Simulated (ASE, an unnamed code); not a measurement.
## (23,0) 1T-SnS2 nanotube (275 atoms): support functions against a reference

Wanted: errors and times of a linear-scaling basis for (23,0) 1T-SnS2 nanotube (275 atoms). A setting counts as converged where the r.m.s. difference of forces stays under 1 % of the r.m.s. force.

Calculated with the unnamed code; Kohn-Sham DFT, PBE+D3(BJ), PAW (set soft_2), plane waves.

**1. The starting structure**

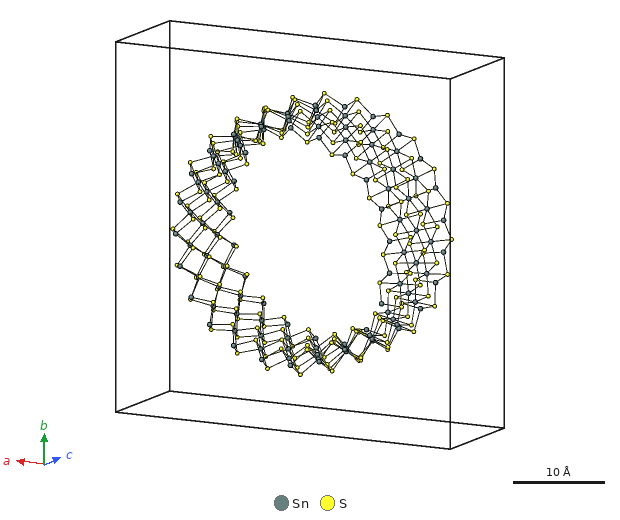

Start, viewed at a slant to the c axis; tin teal, sulfur yellow. Some periodic images of atoms are drawn too.

The cell holds 275 atoms: 92 Sn and 183 S. Its edges and angles: a = 41.682 Å, b = 41.613 Å, c = 12.644 Å, α = 90.0°, β = 90.0°, γ = 90.0°. It derives from SnS2 (1T-SnS2). 1T-SnS2 sheet (a = 3.65 Å) rolled into a (23,0) tube of diameter 26.72 Å, 2 periods, 12 Å of vacuum, one S removed; not relaxed, displaced by a Gaussian of 0.02 Å. Vacuum lies along a and b. The structure repeats along c.

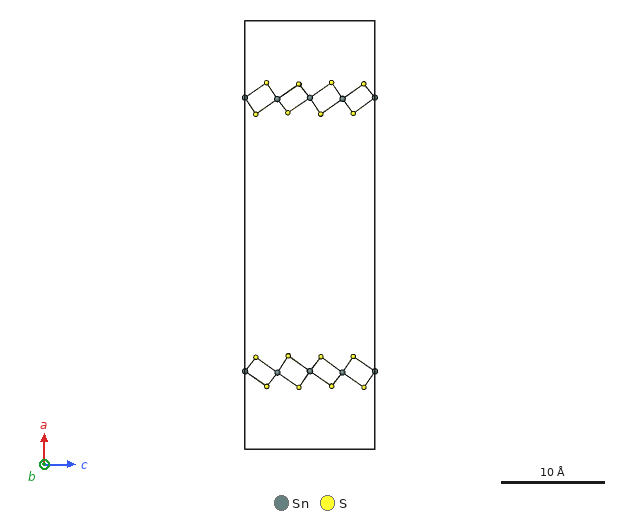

A slice 6 Å thick through the middle of the cell.

Limits known from the start: Beside vacuum, support functions can miss their usual error bounds without a warning. Sampling is at Γ alone, for a cell whose periodic width is 13 Å.

**2. Plane-wave single point**

This run is the reference for what follows, at a cutoff of 420 eV.

input.yaml

```yaml
crystal:
  lattice:
    - [41.68211, 0.0, 0.0]
    - [0.0, 41.61292, 0.0]
    - [0.0, 0.0, 12.64397]
  atoms:
    - { symbol: Sn, position: [0.82103, 0.49999, 0.99989] }
    - { symbol: S, position: [0.85596, 0.50006, 0.16635] }
    - { symbol: S, position: [0.78195, 0.53853, 0.08335] }
    - { symbol: Sn, position: [0.80765, 0.58694, 0.99917] }
    - { symbol: S, position: [0.843, 0.59555, 0.16977] }
    - { symbol: S, position: [0.76136, 0.61493, 0.08059] }
    - { symbol: Sn, position: [0.81762, 0.54396, 0.24861] }
    - { symbol: S, position: [0.85282, 0.54871, 0.41319] }
    - { symbol: S, position: [0.77479, 0.57695, 0.33535] }
    - { symbol: Sn, position: [0.7736, 0.66707, 0.0008] }
    - { symbol: S, position: [0.80449, 0.68486, 0.1664] }
    - { symbol: S, position: [0.72103, 0.68047, 0.08428] }
    - { symbol: Sn, position: [0.79308, 0.6282, 0.24806] }
    - { symbol: S, position: [0.82658, 0.6419, 0.41784] }
    - { symbol: S, position: [0.74433, 0.64828, 0.33611] }
    - { symbol: Sn, position: [0.71894, 0.73482, 0.99888] }
    - { symbol: S, position: [0.74325, 0.76148, 0.16719] }
    - { symbol: S, position: [0.66392, 0.73311, 0.08188] }
    - { symbol: Sn, position: [0.74844, 0.70298, 0.25172] }
    - { symbol: S, position: [0.77734, 0.72474, 0.42056] }
    - { symbol: S, position: [0.69403, 0.70797, 0.33349] }
    - { symbol: Sn, position: [0.64744, 0.78583, 0.99973] }
    - { symbol: S, position: [0.66451, 0.81662, 0.16707] }
    - { symbol: S, position: [0.59571, 0.76878, 0.0843] }
    - { symbol: Sn, position: [0.6844, 0.7622, 0.25197] }
    - { symbol: S, position: [0.70559, 0.79072, 0.41826] }
    - { symbol: S, position: [0.6316, 0.75392, 0.33548] }
    - { symbol: Sn, position: [0.56553, 0.81518, 0.00187] }
    - { symbol: S, position: [0.57242, 0.84955, 0.16658] }
    - { symbol: S, position: [0.51907, 0.7852, 0.08578] }
    - { symbol: Sn, position: [0.60718, 0.80261, 0.25183] }
    - { symbol: S, position: [0.61893, 0.83678, 0.41767] }
    [... 237 atom lines left out ...]
    - { symbol: Sn, position: [0.79321, 0.37148, 0.7494] }
    - { symbol: S, position: [0.82679, 0.35806, 0.91625] }
    - { symbol: S, position: [0.77441, 0.42314, 0.83567] }
    - { symbol: Sn, position: [0.81843, 0.45542, 0.75101] }
    - { symbol: S, position: [0.85334, 0.45127, 0.91582] }
    - { symbol: S, position: [0.78415, 0.49975, 0.83357] }
kpoints:
  mp_grid: { grid: [1, 1, 1] }
hamiltonian:
  xc: pbe
  dispersion: d3bj
scf:
  occupations: { method: fermi_dirac, width: 0.05 }
output:
  forces: true
  populations: true
  dos:
    method: { smearing: { sigma: 0.15 } }
    de: 0.1
    projected: { site_lists: { S: [S], Sn: [Sn] } }
  eigenvalues: true
```

The run is started by

```
$ dft run input.yaml --threads 32 --pin off --max-ram 143360MiB --backend cuda --events-out ev --progress --plain --runs-dir out
```

Numbers of over 12 decimals in the logs are rounded to 6 here.

The log of the run:

```text
Engine: dft, aarch64-unknown-linux-gnu
Pseudopotentials: kind: paw
Pseudopotential: Sn, paw, valence charge 14, recommended cutoff 420 eV (normal), Sn.paw
Pseudopotential: S, paw, valence charge 6, recommended cutoff 420 eV (normal), S.paw
[... 5 lines on functional and potentials left out ...]
device memory: the entry about to start is reckoned to put 69.4 GiB on a device that reports 182.5 GiB free
GPU FFT provider: cuFFT
GPU libraries: cuBLAS 13.8.1, cuFFT 12.4.0, cuSOLVER 12.3.2
GPU matrix products: emulated (plane waves: as basis.precision tells), large ones in fixed point in workspaces of 1.00 GiB
Crystal: 275 atoms, lattice volume = 21931.147 Å³
Basis set: ecut = 420 eV, 428515 PW (Γ), exchange–correlation on 576×576×180 points (8 copies of the dense FFT grid, shifted against one another)
Bands: 1468, of which v1, the nominal top of the filled ones, is band 1193 counted from 1 (1192 counted from 0)
Symmetry: 1 space group operations
Space group: P1 (ITA 1), of the structure as read, at distance tolerance 2.8e-4 Å
k-points: 1
[... 5 lines on functional and potentials left out ...]
Initial density: superposition of atomic densities (neutral atoms: chi_scale 0, normalization atom), corrected by the library's trained network
Initial wavefunctions: pseudopotential atomic-orbital guess
GPU buffer pool allocated for 7464960 grid points (all kernels)
GPU transforms: local potential and band sums: pruned to the plane-wave sphere, on 288×288×90
GPU projectors: on the FFT box's points about the atoms, with room for 2060593 of them (16 bands a pass); a geometry past the room, sums that fail their trial, or a want of GPU memory keeps the tables, and a block in half precision can take them where they are the faster
Functional: x = pbe(κ = 0.804, μ = 0.219515), c = pbe(β = 0.066725)
SCF iter   1: F=—  HF=-719453.615412 eV  |F-HF|=—  |Δ(HF+E_count)|=         —  Δρ=1.29e-3  dr2=1.50e0  ethr=1.77e-3  ⟨swp⟩=8.0  Hψ=6805  notcnv=0  defer=112
preconditioner: auto → Resta (q_TF=auto, 1.885 Å⁻¹)  ε∞=1.6  [insulator: Δε(μ)=0.546 eV  Ē_g=15.316 eV  σ=0.050 eV  W_gap=0.99  n_scr=2470 (ndim 8)  ℏωp=12.1 eV  f_vac=0.686  D(μ)=0.44/eV (n_scr^D=0)  ε∞_Penn≈1.6  vacuum switching on, ρ_ref=1.7e-2 e/Å³]
SCF iter   2: F=—  HF=-719453.679245 eV  |F-HF|=—  |Δ(HF+E_count)|=   6.38e-2  Δρ=1.60e-3  dr2=7.90e0  ethr=6.29e-5  ⟨swp⟩=3.0  Hψ=2702  notcnv=0  defer=196
preconditioner: auto → LDOS  [insulator: Δε(μ)=0.966 eV  Ē_g=15.484 eV  σ=0.050 eV  W_gap=0.57  n_scr=2470 (ndim 8)  ℏωp=12.2 eV  f_vac=0.686  D(μ)=29.95/eV (n_scr^D=38)  ε∞_Penn≈1.6  β→1.0]
SCF iter   3: F=—  HF=-719453.387593 eV  |F-HF|=—  |Δ(HF+E_count)|=   2.92e-1  Δρ=5.62e-4  dr2=3.56e-1  ethr=6.29e-5  ⟨swp⟩=3.0  Hψ=3065  notcnv=0  defer=183
SCF iter   4: F=—  HF=-719453.344717 eV  |F-HF|=—  |Δ(HF+E_count)|=   4.29e-2  Δρ=3.27e-4  dr2=1.43e-1  ethr=1.49e-5  ⟨swp⟩=2.0  Hψ=1999  notcnv=0  defer=183
SCF iter   5: F=—  HF=-719453.330590 eV  |F-HF|=—  |Δ(HF+E_count)|=   1.41e-2  Δρ=1.55e-4  dr2=5.24e-2  ethr=6.01e-6  ⟨swp⟩=2.0  Hψ=1778  notcnv=0  defer=183
SCF iter   6: F=—  HF=-719453.330150 eV  |F-HF|=—  |Δ(HF+E_count)|=   4.40e-4  Δρ=8.75e-5  dr2=2.15e-2  ethr=2.19e-6  ⟨swp⟩=2.0  Hψ=1659  notcnv=0  defer=183
SCF iter   7: F=—  HF=-719453.318067 eV  |F-HF|=—  |Δ(HF+E_count)|=   1.21e-2  Δρ=4.31e-5  dr2=7.10e-3  ethr=9.00e-7  ⟨swp⟩=2.0  Hψ=1548  notcnv=0  defer=183
SCF iter   8: F=—  HF=-719453.320715 eV  |F-HF|=—  |Δ(HF+E_count)|=   2.65e-3  Δρ=2.46e-5  dr2=1.72e-3  ethr=2.98e-7  ⟨swp⟩=2.0  Hψ=1963  notcnv=0  defer=183
SCF iter   9: F=—  HF=-719453.316842 eV  |F-HF|=—  |Δ(HF+E_count)|=   3.87e-3  Δρ=2.71e-5  dr2=1.39e-3  ethr=7.21e-8  ⟨swp⟩=2.0  Hψ=1744  notcnv=0  defer=183
SCF iter  10: F=—  HF=-719453.316567 eV  |F-HF|=—  |Δ(HF+E_count)|=   2.75e-4  Δρ=1.21e-5  dr2=2.86e-4  ethr=5.83e-8  ⟨swp⟩=2.0  Hψ=1744  notcnv=0  defer=183
SCF iter  11: F=—  HF=-719453.328253 eV  |F-HF|=—  |Δ(HF+E_count)|=   1.17e-2  Δρ=8.22e-6  dr2=8.82e-5  ethr=1.20e-8  ⟨swp⟩=2.0  Hψ=1736  notcnv=0  defer=183
SCF iter  12: F=—  HF=-719453.329939 eV  |F-HF|=—  |Δ(HF+E_count)|=   1.69e-3  Δρ=4.43e-6  dr2=2.36e-5  ethr=3.70e-9  ⟨swp⟩=2.0  Hψ=1757  notcnv=0  defer=183
SCF iter  13: F=—  HF=-719453.329936 eV  |F-HF|=—  |Δ(HF+E_count)|=   3.46e-6  Δρ=2.20e-6  dr2=4.70e-6  ethr=9.91e-10  ⟨swp⟩=2.0  Hψ=1757  notcnv=0  defer=183
SCF iter  14: F=—  HF=-719453.329935 eV  |F-HF|=—  |Δ(HF+E_count)|=   1.20e-6  Δρ=1.40e-6  dr2=1.28e-6  ethr=1.97e-10  ⟨swp⟩=2.0  Hψ=1757  notcnv=0  defer=183
SCF iter  15: F=—  HF=-719453.329936 eV  |F-HF|=—  |Δ(HF+E_count)|=   1.14e-6  Δρ=7.19e-7  dr2=4.29e-7  ethr=5.37e-11  ⟨swp⟩=2.0  Hψ=1767  notcnv=0  defer=183
SCF iter  16: F=-719453.329936 eV  HF=-719453.329936 eV  |F-HF|=4.62e-8  |Δ(HF+E_count)|=   6.24e-7  Δρ=2.97e-7  dr2=6.08e-8  ethr=4.19e-12  ⟨swp⟩=28.0  Hψ=10504  notcnv=0
SCF 1 converged in 16 iterations: F = -719453.329936 eV  dr2 = 6.08e-8
  greatest PAW one-centre occupation: 0.993 electrons in one spin orbital (limit 2), on the Sn atom at site 227 (counted from 0), in its partial waves of l = 2
SCF converged after 16 iterations
Free energy (F): -719453.329936 eV
Harris-Foulkes:  -719453.329936 eV  (|F-HF|=4.62e-8)
Internal energy: -719453.288380 eV  (E = F + TS)
E sigma→0 (E₀):  -719453.309158 eV
Entropy (-TS):   -0.041556 eV (-0.151 meV/atom)
Fermi energy:    -1.723763 eV
--- Per-component energies (eV) ---
  E_band       = -33191.769322
  E_kinetic    = 36798.556769
  E_local      = -1480150.853706  (includes V_loc(G=0)·N_el)
  E_nonlocal   = 2460.115989
  E_hartree    = 733420.338166
  E_xc         = -52786.778945
  E_vxc        = -24648.905046  (∫ρ·V_xc dr)
  E_paw        = -490980.385870  (= ΣΔE_a)
  E_vpaw       = -34491.375405  (= ΣTr[D̂ρ^β])
  E_aug_tail   = 0.000254  (compensation charges beyond the density's cutoff)
  E_ewald      = 531850.662651
  E_disp       = -64.943689  (pairwise vdW)
  E_smearing   = -0.041556  (= −TS)
  E_closure    = 0.000000  (closes the sum)
  Σ components = -719453.329936   (vs F -719453.329936, Δ=0.00e0)
--- Forces (eV/Å), atoms counted from 1 ---
[... 275 lines of forces left out ...]
  max |Σ_I F_I| component: 9.90e-5 eV/Å
--- Band table (eV) ---
[... left out ...]
--- Löwdin populations: 275 sites ---
  site symbol       q [e]
[... 275 lines, one an atom, left out ...]
  spilling = 0.005965 (of n_electrons = 2386.000000)
```

Wall time 19 s (1 × NVIDIA GB200 with 32 threads of Arm Neoverse V2, shared host); peak memory 6.9 GiB; 57 s of CPU time.

That memory is the host's; the program planned up to 69.4 GiB on the GPU. Forces of this run were stored rounded, and per-atom blocks of the log weren't kept.

Numbers from this run:

```
free energy                                      : -719453.3299 eV
free energy per atom                             : -2616.1939 eV/atom
SCF cycles                                       : 16
r.m.s. force component                           : 0.3341 eV/Å
longest force                                    : 1.446 eV/Å
Fermi energy                                     : -1.724 eV
spacing of highest filled and lowest empty level : 0.3584 eV
levels partly filled by over 2 per cent          : 1
spilling of the projection                       : 0.005965
```

Neighbours are counted within 3.08 Å (S-Sn).

Length of the force by element and coordination:

| element | coordination | atoms | mean length of the force (eV/Å) | spread | least | most |
| --- | --- | --- | --- | --- | --- | --- |
| S | all | 183 | 0.385 | 0.212 | 0.0452 | 1.05 |
| Sn | all | 92 | 0.744 | 0.252 | 0.178 | 1.45 |
| Sn | 5 | 3 | 0.807 | 0.290 | 0.427 | 1.13 |
| Sn | 6 | 89 | 0.742 | 0.250 | 0.178 | 1.45 |

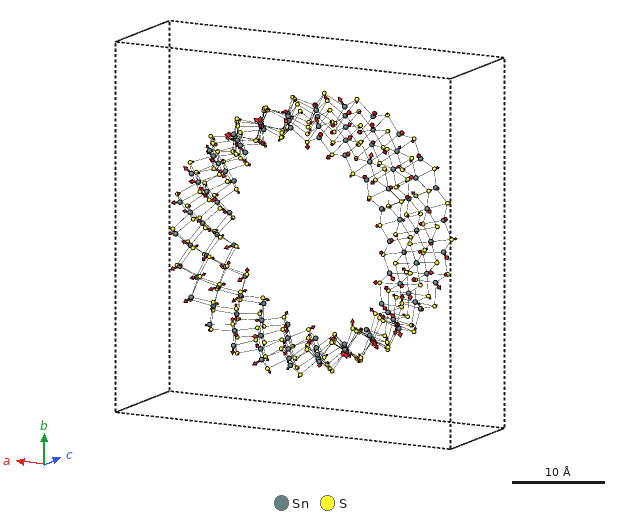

Forces as arrows; the longest in the cell is 1.45 eV/Å. Some periodic images of atoms are drawn too.

Löwdin charges by element and coordination (they lack the spilled electrons, 0.052 e an atom on average):

| element | coordination | atoms | mean charge (e) | spread | least | most |
| --- | --- | --- | --- | --- | --- | --- |
| S | all | 183 | -0.327 | 0.0105 | -0.352 | -0.303 |
| Sn | all | 92 | 0.805 | 0.0234 | 0.663 | 0.823 |
| Sn | 5 | 3 | 0.682 | 0.0138 | 0.663 | 0.697 |
| Sn | 6 | 89 | 0.810 | 0.0051 | 0.795 | 0.823 |

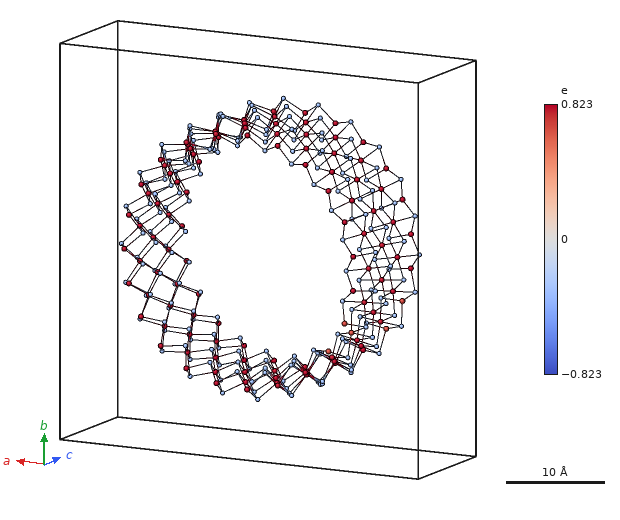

Atoms coloured by Löwdin charge. Some periodic images of atoms are drawn too.

Density of states as counts of states in windows of 1 eV (from the Fermi level), total and some projections:

| from (eV) | to (eV) | total | S p | Sn p | Sn s | S s |
| --- | --- | --- | --- | --- | --- | --- |
| -18 | -16 | 0.0 | 0.0 | 0.0 | 0.0 | 0.0 |
| -16 | -15 | 1.3 | 0.1 | 0.0 | 0.4 | 0.8 |
| -15 | -14 | 54.8 | 2.6 | 7.4 | 12.9 | 31.8 |
| -14 | -13 | 79.3 | 3.0 | 16.5 | 8.6 | 50.8 |
| -13 | -12 | 226.2 | 2.4 | 31.8 | 4.5 | 185.0 |
| -12 | -11 | 4.4 | 0.0 | 0.4 | 0.1 | 3.8 |
| -11 | -9 | 0.0 | 0.0 | 0.0 | 0.0 | 0.0 |
| -9 | -8 | 43.1 | 16.7 | 0.2 | 23.3 | 2.5 |
| -8 | -7 | 66.5 | 24.8 | 0.5 | 31.4 | 9.2 |
| -7 | -6 | 74.1 | 28.1 | 0.4 | 25.7 | 19.2 |
| -6 | -5 | 86.7 | 53.4 | 26.6 | 1.0 | 4.4 |
| -5 | -4 | 145.0 | 97.7 | 37.3 | 1.0 | 6.4 |
| -4 | -3 | 196.5 | 145.7 | 39.5 | 1.8 | 6.9 |
| -3 | -2 | 185.2 | 164.8 | 14.1 | 0.9 | 2.6 |
| -2 | -1 | 292.9 | 280.0 | 5.7 | 0.6 | 1.5 |
| -1 | 0 | 9.9 | 8.6 | 0.7 | 0.4 | 0.0 |
| 0 | 1 | 53.2 | 29.1 | 1.6 | 18.6 | 0.6 |
| 1 | 2 | 130.6 | 72.0 | 7.2 | 44.8 | 2.0 |
| 2 | 3 | 5.4 | 0.5 | 2.9 | 0.2 | 1.1 |
| 3 | 4 | 82.7 | 14.9 | 46.8 | 0.9 | 9.4 |

Between -23 and -18 eV lie 921 more states.

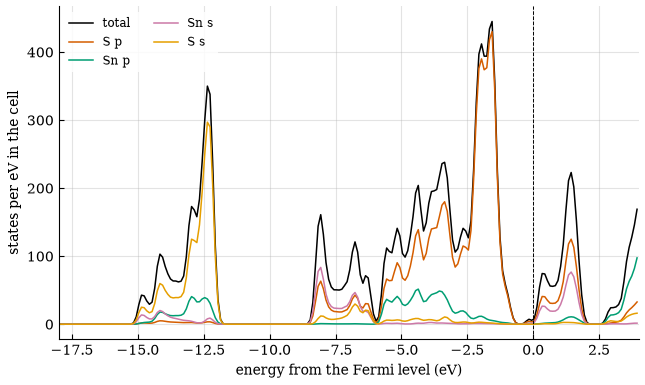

Total and projected density of states, with the broadening of the input.

Not all projections were asked for or kept, so they needn't add up to the total.

The levels nearest the highest filled one (over half full), pooled over k-points and spins:

| level less the highest filled one (eV) | occupation |
| --- | --- |
| -0.862 | 2 |
| -0.841 | 2 |
| -0.823 | 2 |
| -0.792 | 2 |
| -0.689 | 2 |
| 0 | 1.92 |
| 0.358 | 0.035 |
| 0.385 | 0.021 |
| 0.426 | 0.009 |
| 0.438 | 0.007 |
| 0.469 | 0.004 |
| 0.501 | 0.002 |

Mean Löwdin charges: S -0.33, Sn +0.81 e (they miss 0.60 % of the electrons, so they add up to more than the cell's charge). Within 0.4 eV of the Fermi level the largest share is S p (59 % of the projected weight).

(Part 1 of 2 ends here.)

[Logs are printed without paths, hosts, clocks, repeated set-up lines and the standing remarks that a program may print on its own settings, such as how far it seeks lower states.]

[Hosts, paths, dates, database ids (printed as entryN), source tags and the programs' standing remarks are cut or masked in the printed files.]
